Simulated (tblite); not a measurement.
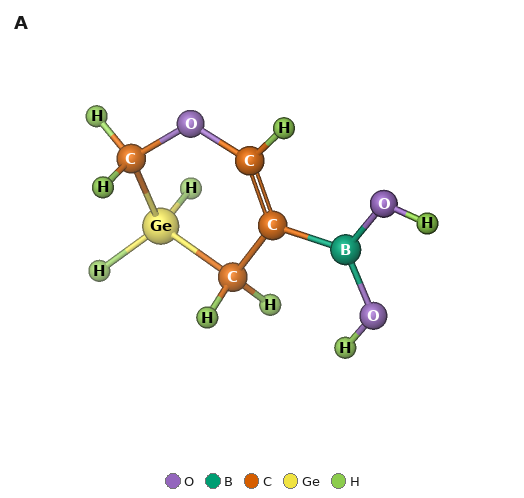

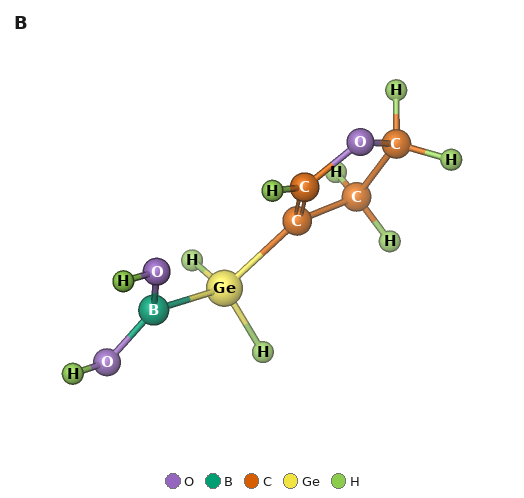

Atoms fade into the background with distance from the viewer. Computed geometry: GFN2-xTB optimisation. A GFN2-xTB frequency run at this geometry shows a minimum.

### How are A and B related: the same structure turned, mirror images, conformers, diastereomers or constitutional isomers?

They are constitutional isomers of C4H9BGeO3: A is OB(O)C1=CO[CH2][GeH2][CH2]1, B is O[B](O)[GeH2][C]1=COCC1

Cost: of two timed runs behind this (GFN2-xTB harmonic vibrations; inputs of 18 atoms), the shorter took 1.2 s of wall time and the longer 1.3 s, on one thread of Arm Neoverse N1. The hosts were shared with other jobs.
